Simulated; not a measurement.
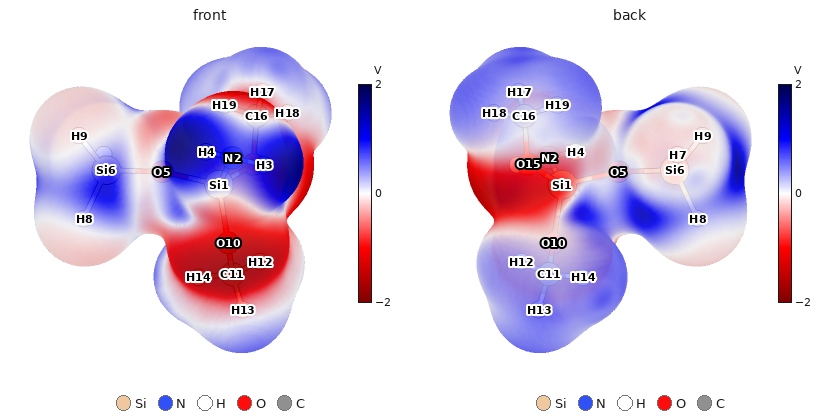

Figure. C$_{2}$H$_{11}$NO$_{3}$Si$_{2}$. The electrostatic potential painted on the density surface at 0.002 e/bohr³, seen from the front and from behind; the colour scale runs from red (negative) to blue (positive).

These are results of an electronic-structure code, RHF/6-31G*, not measurements.

Input file:

```
crystal:
  periodic: [false, false, false]
  atoms:
    - { symbol: Si, position_ang: [0.0, 0.0, 0.0] }
    - { symbol: "N", position_ang: [0.0, 0.0, 1.82] }
    - { symbol: H, position_ang: [-0.877, -0.2713, 2.35] }
    - { symbol: H, position_ang: [0.877, 0.2713, 2.35] }
    - { symbol: O, position_ang: [1.5842, 0.0, -0.5594] }
    - { symbol: Si, position_ang: [2.4906, -1.3762, -0.8866] }
    - { symbol: H, position_ang: [1.6598, -2.3521, -1.5857] }
    - { symbol: H, position_ang: [3.6318, -1.0202, -1.7249] }
    - { symbol: H, position_ang: [2.9691, -1.9538, 0.366] }
    - { symbol: O, position_ang: [-0.7913, 1.3709, -0.5594] }
    - { symbol: C, position_ang: [-2.1512, 1.4177, -0.9653] }
    - { symbol: H, position_ang: [-2.7687, 0.8215, -0.2614] }
    - { symbol: H, position_ang: [-2.5023, 2.4707, -0.9639] }
    - { symbol: H, position_ang: [-2.2473, 0.9975, -1.9882] }
    - { symbol: O, position_ang: [-0.7913, -1.3709, -0.5594] }
    - { symbol: C, position_ang: [-1.5365, -2.2685, 0.2501] }
    - { symbol: H, position_ang: [-1.2251, -2.1576, 1.3097] }
    - { symbol: H, position_ang: [-2.6187, -2.04, 0.1571] }
    - { symbol: H, position_ang: [-1.349, -3.3106, -0.083] }
basis:
  gaussian: { orbitals: "6-31G*" }
hamiltonian:
  xc: hf
relax:
  f_tol: 0.02
  max_steps: 40
output:
  orbitals: {}
```

Launched as:

```sh
dft run input.yaml --threads 4 --pin off --max-ram 5120MiB --backend cpu --events-out ev --progress --plain --runs-dir out
```

The fields are those of the run's last geometry, not of the input's.

Question: Where is the surface potential most negative and most positive?

Answer: The most negative region (about −1.6 V) lies over O10, the most positive (about +1.7 V) over H3 and H4. O10 is a likely acceptor of a hydrogen bond.

Time and hardware: the run behind this (19 atoms in its input) took 48 s of wall time on 4 threads of AMD EPYC 9R45 (Zen 5), with a peak memory of 0.49 GiB. The host was shared with other jobs. The program was a development build.
